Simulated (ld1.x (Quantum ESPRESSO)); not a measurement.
# A PAW potential for magnesium, from input to tests, part 2 of 2

Aim: build the potential from the settings below, then test how well it stands in for the atom: other configurations, scattering, ghost states and the plane-wave cutoff that it needs.

ld1.x (Quantum ESPRESSO) 7.5; LDA (PW92), scalar-relativistic. The steps go on from the part before.

### 3 Configuration tests

The input, Mg.test.in:

```
 &input
   title='Mg', zed=12., rel=1, dft='PW', iswitch=2,
   config='[Ne] 3s0 3p0 3d-2'
 /
 &test
   file_pseudo='Mg.UPF', nconf=10,
   configts(1)='2s2 2p6 3s0 3p0',
   configts(2)='2s2 2p6 3s2 3p0',
   configts(3)='2s2 2p6 3s1 3p0',
   configts(4)='2s2 2p6 3s1.5 3p0',
   configts(5)='2s2 2p5 3s2 3p0',
   configts(6)='2s2 2p6 3s0 3p2',
   configts(7)='2s1 2p6 3s2 3p0',
   configts(8)='2s2 2p6 3s0 3p1',
   configts(9)='2s2 2p6 3s1 3p0', lsdts(9)=1,
   configts(10)='2s2 2p6 3s1.5 3p0', lsdts(10)=1
 /
```

Launch:

```bash
$ ld1.x < Mg.test.in > Mg.test.out
```

Mg.test.out, the pseudopotential blocks:

```text
     ---------------------- Testing the pseudopotential ----------------------

     Mg
     scalar relativistic calculation

     atomic number is 12.00   valence charge is 10.00
     dft =SLA  PW   NOGX NOGC   lsd =0 sic =0 latt =0  beta=0.20 tr2=1.0E-14
     mesh =1129 r(mesh) = 100.99726 xmin = -7.00 dx = 0.01250

     n l     nl             e AE (Ry)        e PS (Ry)    De AE-PS (Ry)
     1 0     2S   1( 2.00)       -7.31005       -7.31005       -0.00000
     2 1     2P   1( 6.00)       -4.91253       -4.91254        0.00001
     2 0     3S   1( 0.00)       -1.31745       -1.31744       -0.00001
     3 1     3P   1( 0.00)       -0.92631       -0.92629       -0.00001

     eps = 9.8E-18  iter =  4

     Etot =    -397.213642 Ry,    -198.606821 Ha,   -5404.366921 eV
     Etotps =  -137.909472 Ry,     -68.954736 Ha,   -1876.353954 eV

     Ekin =     129.232844 Ry,      64.616422 Ha,    1758.302411 eV
     Encl =    -322.525853 Ry,    -161.262927 Ha,   -4388.187783 eV
     Ehrt =      85.565476 Ry,      42.782738 Ha,    1164.177614 eV
     Ecxc =     -30.181939 Ry,     -15.090969 Ha,    -410.646197 eV
     (Ecc =      -8.055652 Ry,      -4.027826 Ha,    -109.602723 eV)

     ---------------------- End of pseudopotential test ----------------------

     ---------------------- Testing the pseudopotential ----------------------

     Mg
     scalar relativistic calculation

     atomic number is 12.00   valence charge is 10.00
     dft =SLA  PW   NOGX NOGC   lsd =0 sic =0 latt =0  beta=0.20 tr2=1.0E-14
     mesh =1129 r(mesh) = 100.99726 xmin = -7.00 dx = 0.01250

     n l     nl             e AE (Ry)        e PS (Ry)    De AE-PS (Ry)
     1 0     2S   1( 2.00)       -5.82821       -5.82809       -0.00012
     2 1     2P   1( 6.00)       -3.43430       -3.43418       -0.00012
     2 0     3S   1( 2.00)       -0.35146       -0.35145       -0.00002
     3 1     3P   1( 0.00)       -0.10098       -0.10098       -0.00000

     eps = 1.8E-15  iter = 11

     Etot =    -398.912282 Ry,    -199.456141 Ha,   -5427.478089 eV
     Etotps =  -139.608108 Ry,     -69.804054 Ha,   -1899.465073 eV
     dEtot_ae =      -1.698640 Ry
     dEtot_ps =      -1.698636 Ry,   Delta E=      -0.000004 Ry

     Ekin =     130.901575 Ry,      65.450788 Ha,    1781.006661 eV
     Encl =    -338.177068 Ry,    -169.088534 Ha,   -4601.133410 eV
     Ehrt =      98.625292 Ry,      49.312646 Ha,    1341.865453 eV
     Ecxc =     -30.957907 Ry,     -15.478953 Ha,    -421.203777 eV
     (Ecc =      -8.055652 Ry,      -4.027826 Ha,    -109.602723 eV)

     ---------------------- End of pseudopotential test ----------------------

     ---------------------- Testing the pseudopotential ----------------------

     Mg
     scalar relativistic calculation

     atomic number is 12.00   valence charge is 10.00
     dft =SLA  PW   NOGX NOGC   lsd =0 sic =0 latt =0  beta=0.20 tr2=1.0E-14
     mesh =1129 r(mesh) = 100.99726 xmin = -7.00 dx = 0.01250

     n l     nl             e AE (Ry)        e PS (Ry)    De AE-PS (Ry)
     1 0     2S   1( 2.00)       -6.49798       -6.49790       -0.00008
     2 1     2P   1( 6.00)       -4.10303       -4.10296       -0.00007
     2 0     3S   1( 1.00)       -0.84681       -0.84678       -0.00002
     3 1     3P   1( 0.00)       -0.52621       -0.52619       -0.00001

     eps = 2.6E-16  iter = 10

     Etot =    -398.319308 Ry,    -199.159654 Ha,   -5419.410270 eV
     Etotps =  -139.015141 Ry,     -69.507570 Ha,   -1891.397342 eV
     dEtot_ae =      -1.105666 Ry
     dEtot_ps =      -1.105669 Ry,   Delta E=       0.000003 Ry

     Ekin =     130.329397 Ry,      65.164698 Ha,    1773.221775 eV
     Encl =    -331.194602 Ry,    -165.597301 Ha,   -4506.132118 eV
     Ehrt =      92.420765 Ry,      46.210383 Ha,    1257.448567 eV
     Ecxc =     -30.570700 Ry,     -15.285350 Ha,    -415.935567 eV
     (Ecc =      -8.055652 Ry,      -4.027826 Ha,    -109.602723 eV)

     ---------------------- End of pseudopotential test ----------------------

     ---------------------- Testing the pseudopotential ----------------------

     Mg
     scalar relativistic calculation

     atomic number is 12.00   valence charge is 10.00
     dft =SLA  PW   NOGX NOGC   lsd =0 sic =0 latt =0  beta=0.20 tr2=1.0E-14
     mesh =1129 r(mesh) = 100.99726 xmin = -7.00 dx = 0.01250

     n l     nl             e AE (Ry)        e PS (Ry)    De AE-PS (Ry)
     1 0     2S   1( 2.00)       -6.14285       -6.14274       -0.00010
     2 1     2P   1( 6.00)       -3.74853       -3.74843       -0.00010
     2 0     3S   1( 1.50)       -0.58989       -0.58987       -0.00002
     3 1     3P   1( 0.00)       -0.30214       -0.30213       -0.00001

     eps = 6.0E-15  iter = 10

     Etot =    -398.677880 Ry,    -199.338940 Ha,   -5424.288895 eV
     Etotps =  -139.373710 Ry,     -69.686855 Ha,   -1896.275925 eV
     dEtot_ae =      -1.464238 Ry
     dEtot_ps =      -1.464238 Ry,   Delta E=      -0.000000 Ry

     Ekin =     130.678613 Ry,      65.339307 Ha,    1777.973110 eV
     Encl =    -334.919588 Ry,    -167.459794 Ha,   -4556.813140 eV
     Ehrt =      95.638442 Ry,      47.819221 Ha,    1301.227293 eV
     Ecxc =     -30.771177 Ry,     -15.385588 Ha,    -418.663188 eV
     (Ecc =      -8.055652 Ry,      -4.027826 Ha,    -109.602723 eV)

     ---------------------- End of pseudopotential test ----------------------

     ---------------------- Testing the pseudopotential ----------------------

     Mg
     scalar relativistic calculation

     atomic number is 12.00   valence charge is 10.00
     dft =SLA  PW   NOGX NOGC   lsd =0 sic =0 latt =0  beta=0.20 tr2=1.0E-14
     mesh =1129 r(mesh) = 100.99726 xmin = -7.00 dx = 0.01250

     n l     nl             e AE (Ry)        e PS (Ry)    De AE-PS (Ry)
     1 0     2S   1( 2.00)       -7.60542       -7.60703        0.00161
     2 1     2P   1( 5.00)       -5.24272       -5.24456        0.00184
     2 0     3S   1( 2.00)       -1.05038       -1.05043        0.00005
     3 1     3P   1( 0.00)       -0.66726       -0.66740        0.00014

     eps = 2.2E-15  iter = 15

     Etot =    -394.601147 Ry,    -197.300574 Ha,   -5368.822115 eV
     Etotps =  -135.295782 Ry,     -67.647891 Ha,   -1840.792889 eV
     dEtot_ae =       2.612495 Ry
     dEtot_ps =       2.613690 Ry,   Delta E=      -0.001195 Ry

     Ekin =     126.441857 Ry,      63.220929 Ha,    1720.329108 eV
     Encl =    -315.688071 Ry,    -157.844035 Ha,   -4295.155011 eV
     Ehrt =      83.230986 Ry,      41.615493 Ha,    1132.415251 eV
     Ecxc =     -29.280554 Ry,     -14.640277 Ha,    -398.382237 eV
     (Ecc =      -8.055652 Ry,      -4.027826 Ha,    -109.602723 eV)

     ---------------------- End of pseudopotential test ----------------------

     ---------------------- Testing the pseudopotential ----------------------

     Mg
     scalar relativistic calculation

     atomic number is 12.00   valence charge is 10.00
     dft =SLA  PW   NOGX NOGC   lsd =0 sic =0 latt =0  beta=0.20 tr2=1.0E-14
     mesh =1129 r(mesh) = 100.99726 xmin = -7.00 dx = 0.01250

     n l     nl             e AE (Ry)        e PS (Ry)    De AE-PS (Ry)
     1 0     2S   1( 2.00)       -6.11431       -6.11428       -0.00003
     2 1     2P   1( 6.00)       -3.71775       -3.71770       -0.00005
     2 0     3S   1( 0.00)       -0.48072       -0.48071       -0.00001
     3 1     3P   1( 2.00)       -0.19820       -0.19820       -0.00000

     eps = 8.8E-15  iter = 11

     Etot =    -398.378207 Ry,    -199.189103 Ha,   -5420.211631 eV
     Etotps =  -139.074043 Ry,     -69.537022 Ha,   -1892.198754 eV
     dEtot_ae =      -1.164565 Ry
     dEtot_ps =      -1.164571 Ry,   Delta E=       0.000007 Ry

     Ekin =     130.355435 Ry,      65.177718 Ha,    1773.576049 eV
     Encl =    -334.728201 Ry,    -167.364100 Ha,   -4554.209181 eV
     Ehrt =      96.069994 Ry,      48.034997 Ha,    1307.098863 eV
     Ecxc =     -30.771272 Ry,     -15.385636 Ha,    -418.664484 eV
     (Ecc =      -8.055652 Ry,      -4.027826 Ha,    -109.602723 eV)

     ---------------------- End of pseudopotential test ----------------------

     ---------------------- Testing the pseudopotential ----------------------

     Mg
     scalar relativistic calculation

     atomic number is 12.00   valence charge is 10.00
     dft =SLA  PW   NOGX NOGC   lsd =0 sic =0 latt =0  beta=0.20 tr2=1.0E-14
     mesh =1129 r(mesh) = 100.99726 xmin = -7.00 dx = 0.01250

     n l     nl             e AE (Ry)        e PS (Ry)    De AE-PS (Ry)
     1 0     2S   1( 1.00)       -7.57872       -7.57998        0.00126
     2 1     2P   1( 6.00)       -5.19898       -5.20060        0.00162
     2 0     3S   1( 2.00)       -1.05028       -1.05031        0.00003
     3 1     3P   1( 0.00)       -0.66596       -0.66610        0.00014

     eps = 4.2E-15  iter = 12

     Etot =    -392.229789 Ry,    -196.114894 Ha,   -5336.558136 eV
     Etotps =  -132.924836 Ry,     -66.462418 Ha,   -1808.534524 eV
     dEtot_ae =       4.983854 Ry
     dEtot_ps =       4.984636 Ry,   Delta E=      -0.000782 Ry

     Ekin =     123.833721 Ry,      61.916861 Ha,    1684.843608 eV
     Encl =    -311.059904 Ry,    -155.529952 Ha,   -4232.185590 eV
     Ehrt =      83.521115 Ry,      41.760558 Ha,    1136.362665 eV
     Ecxc =     -29.219769 Ry,     -14.609884 Ha,    -397.555207 eV
     (Ecc =      -8.055652 Ry,      -4.027826 Ha,    -109.602723 eV)

     ---------------------- End of pseudopotential test ----------------------

     ---------------------- Testing the pseudopotential ----------------------

     Mg
     scalar relativistic calculation

     atomic number is 12.00   valence charge is 10.00
     dft =SLA  PW   NOGX NOGC   lsd =0 sic =0 latt =0  beta=0.20 tr2=1.0E-14
     mesh =1129 r(mesh) = 100.99726 xmin = -7.00 dx = 0.01250

     n l     nl             e AE (Ry)        e PS (Ry)    De AE-PS (Ry)
     1 0     2S   1( 2.00)       -6.62975       -6.62972       -0.00003
     2 1     2P   1( 6.00)       -4.23305       -4.23301       -0.00004
     2 0     3S   1( 0.00)       -0.90395       -0.90394       -0.00001
     3 1     3P   1( 1.00)       -0.57865       -0.57864       -0.00001

     eps = 5.8E-16  iter =  9

     Etot =    -397.996649 Ry,    -198.998324 Ha,   -5415.020267 eV
     Etotps =  -138.692484 Ry,     -69.346242 Ha,   -1887.007374 eV
     dEtot_ae =      -0.783007 Ry
     dEtot_ps =      -0.783012 Ry,   Delta E=       0.000005 Ry

     Ekin =     129.997556 Ry,      64.998778 Ha,    1768.706854 eV
     Encl =    -329.503752 Ry,    -164.751876 Ha,   -4483.126926 eV
     Ehrt =      91.297533 Ry,      45.648767 Ha,    1242.166222 eV
     Ecxc =     -30.483822 Ry,     -15.241911 Ha,    -414.753525 eV
     (Ecc =      -8.055652 Ry,      -4.027826 Ha,    -109.602723 eV)

     ---------------------- End of pseudopotential test ----------------------

     ---------------------- Testing the pseudopotential ----------------------

     Mg
     scalar relativistic calculation

     atomic number is 12.00   valence charge is 10.00
     dft =SLA  PW   NOGX NOGC   lsd =1 sic =0 latt =0  beta=0.20 tr2=1.0E-14
     mesh =1129 r(mesh) = 100.99726 xmin = -7.00 dx = 0.01250

     n l     nl             e AE (Ry)        e PS (Ry)    De AE-PS (Ry)
     1 0     2S   1( 1.00)       -6.49591       -6.49583       -0.00008
     2 1     2P   1( 3.00)       -4.10162       -4.10155       -0.00007
     2 0     3S   1( 1.00)       -0.88199       -0.88197       -0.00002
     3 1     3P   1( 0.00)       -0.55465       -0.55463       -0.00001
     1 0     2S   2( 1.00)       -6.48619       -6.48611       -0.00008
     2 1     2P   2( 3.00)       -4.09025       -4.09017       -0.00008
     2 0     3S   2( 0.00)       -0.77368       -0.77367       -0.00002
     3 1     3P   2( 0.00)       -0.46301       -0.46300       -0.00001

     eps = 2.7E-16  iter = 10

     Etot =    -398.343591 Ry,    -199.171796 Ha,   -5419.740660 eV
     Etotps =  -139.039422 Ry,     -69.519711 Ha,   -1891.727710 eV
     dEtot_ae =      -1.129949 Ry
     dEtot_ps =      -1.129950 Ry,   Delta E=       0.000001 Ry

     Ekin =     130.364123 Ry,      65.182062 Ha,    1773.694258 eV
     Encl =    -331.281800 Ry,    -165.640900 Ha,   -4507.318509 eV
     Ehrt =      92.479378 Ry,      46.239689 Ha,    1258.246039 eV
     Ecxc =     -30.601124 Ry,     -15.300562 Ha,    -416.349498 eV
     (Ecc =      -8.055652 Ry,      -4.027826 Ha,    -109.602723 eV)

     ---------------------- End of pseudopotential test ----------------------

     ---------------------- Testing the pseudopotential ----------------------

     Mg
     scalar relativistic calculation

     atomic number is 12.00   valence charge is 10.00
     dft =SLA  PW   NOGX NOGC   lsd =1 sic =0 latt =0  beta=0.20 tr2=1.0E-14
     mesh =1129 r(mesh) = 100.99726 xmin = -7.00 dx = 0.01250

     n l     nl             e AE (Ry)        e PS (Ry)    De AE-PS (Ry)
     1 0     2S   1( 1.00)       -6.14353       -6.14342       -0.00011
     2 1     2P   1( 3.00)       -3.74951       -3.74942       -0.00010
     2 0     3S   1( 1.00)       -0.60621       -0.60619       -0.00002
     3 1     3P   1( 0.00)       -0.31451       -0.31450       -0.00001
     1 0     2S   2( 1.00)       -6.13927       -6.13916       -0.00011
     2 1     2P   2( 3.00)       -3.74460       -3.74450       -0.00010
     2 0     3S   2( 0.50)       -0.56948       -0.56946       -0.00002
     3 1     3P   2( 0.00)       -0.28670       -0.28669       -0.00001

     eps = 5.9E-15  iter = 10

     Etot =    -398.682442 Ry,    -199.341221 Ha,   -5424.350963 eV
     Etotps =  -139.378271 Ry,     -69.689135 Ha,   -1896.337980 eV
     dEtot_ae =      -1.468800 Ry
     dEtot_ps =      -1.468799 Ry,   Delta E=      -0.000001 Ry

     Ekin =     130.684984 Ry,      65.342492 Ha,    1778.059783 eV
     Encl =    -334.937305 Ry,    -167.468652 Ha,   -4557.054186 eV
     Ehrt =      95.651070 Ry,      47.825535 Ha,    1301.399108 eV
     Ecxc =     -30.777020 Ry,     -15.388510 Ha,    -418.742685 eV
     (Ecc =      -8.055652 Ry,      -4.027826 Ha,    -109.602723 eV)

     ---------------------- End of pseudopotential test ----------------------
```

Energies count from the reference configuration 2s2 2p6 3s0 3p0; the error is all-electron less pseudo. Spin-polarised rows fill open shells by Hund's rule and count from the unpolarised reference.

| valence configuration | charge | ΔE all-electron (eV) | error AE − PS (meV) |
| --- | --- | --- | --- |
| 2s2 2p6 3s2 3p0 | 0 | -23.111 | -0.1 |
| 2s2 2p6 3s1 3p0 | +1 | -15.043 | 0.0 |
| 2s2 2p6 3s1.5 3p0 | +0.5 | -19.922 | 0.0 |
| 2s2 2p5 3s2 3p0 | +1 | 35.545 | -16 |
| 2s2 2p6 3s0 3p2 | 0 | -15.845 | +0.1 |
| 2s1 2p6 3s2 3p0 | +1 | 67.809 | -11 |
| 2s2 2p6 3s0 3p1 | +1 | -10.653 | +0.1 |
| 2s2 2p6 3s1 3p0 (spin-polarised) | +1 | -15.374 | 0.0 |
| 2s2 2p6 3s1.5 3p0 (spin-polarised) | +0.5 | -19.984 | 0.0 |

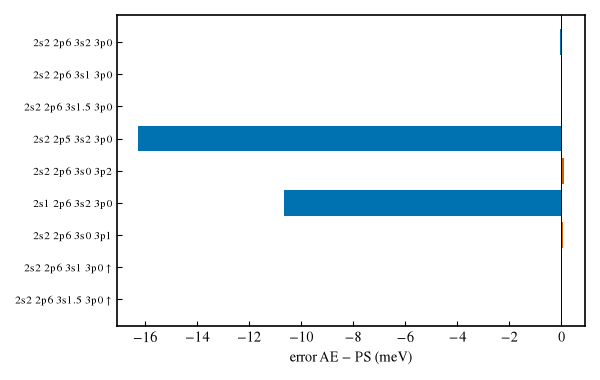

Error of the potential in each test configuration; ↑ marks spin-polarised tests.

### 4 Does it scatter like the atom?

Taken from the files of the generation run. The phase is arctan(r·u′/u) with u = r·R, unwrapped, with energies in Ry. A pole is an energy at which the radial function vanishes at the test radius. The pseudo phase is shifted by a multiple of π to meet the all-electron one at the reference energy. Levels narrower than the energy grid can be missing from the poles. Left out: s, where the overlap operator is not positive , so their phases aren't trusted. The last column is the largest difference on the grid between −1 and +1 Ry.

| channel | radius (bohr) | reference (Ry) | poles AE | poles PS | window around the reference with phases within 0.05 rad (Ry) | largest difference near zero (rad) |
| --- | --- | --- | --- | --- | --- | --- |
| p | 1.40 | -0.93 | -4.27 | -4.27 | the whole range | 0.000 |
| d | 1.40 | -0.20 | none | none | the whole range | 0.000 |

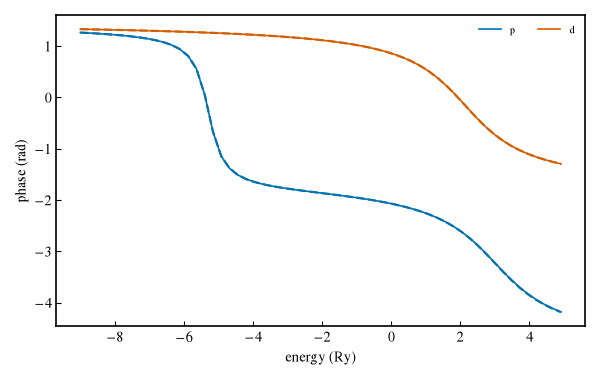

Phases by channel: all-electron solid, pseudo dashed.

### 5 Cutoff and ghost test in a Bessel basis

This step uses the generator's waves and projectors in a separate script. Basis: spherical Bessel functions vanishing at 20 bohr, q² up to the cutoff; potential fixed at the reference.

No cutoffs are read. The overlap operator is not positive in s (lowest eigenvalue -0.023), so the test is not defined there. The ghost test is not conclusive.

### 6 What came out

What follows sums up all 2 parts.

```
                                                quantity                         value
                                                 cutoffs                not determined
                                            bound ghosts                not determined
         largest test error (AE − PS), unpolarised tests  -16 meV, for 2s2 2p5 3s2 3p0
largest phase difference near zero energy, channels read                     0.000 rad
         lowest eigenvalue of the overlap (Bessel basis)                    -0.023 (s)
```

The overlap operator is not positive definite in s, so a plane-wave run would break down once the basis is large enough. By total energies transferability is good: the largest error is 16 meV on 35.5 eV, for 2s2 2p5 3s2 3p0. No cutoffs are read. Ghosts could not be judged. Near zero energy the phases of the channels with partial waves that could be evaluated agree within 0.001 rad. All of this concerns the isolated atom, not yet a solid.

Timing: the calculation behind this took 2 s (wall time) on one thread of Intel Xeon 6975P-C. The machine was shared, so the time is rough.
